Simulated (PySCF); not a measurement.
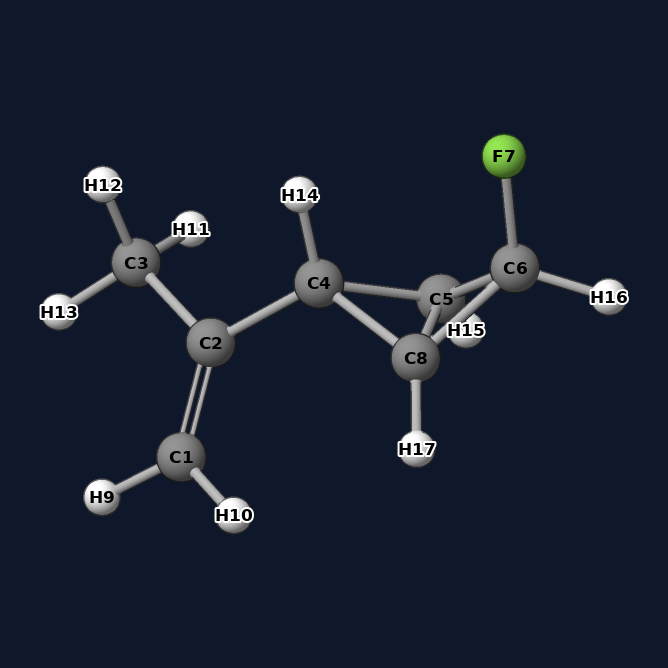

The questions are on isotropic NMR shieldings of the C atoms. Geometry: an image of a reaction path computed with GFN2-xTB, not a minimum. Method: GIAO PBE0/pcSseg-1 NMR shielding, non-relativistic, gas phase (PySCF 2.14.0).

Give the isotropic NMR shieldings of the C atoms atom by atom.

| atom | σ (ppm) |
| --- | --- |
| C1 | 70.3 |
| C2 | 34.5 |
| C3 | 159.9 |
| C4 | 146.0 |
| C5 | 161.9 |
| C6 | 98.6 |
| C8 | 170.0 |

Timing: the PBE0/pcSseg-1 NMR shielding run behind this (17 atoms in its input) took 26 s of wall time on one thread of Intel Xeon Platinum 8488C, with a peak memory of 0.84 GiB. The host was shared, so the time is rough.
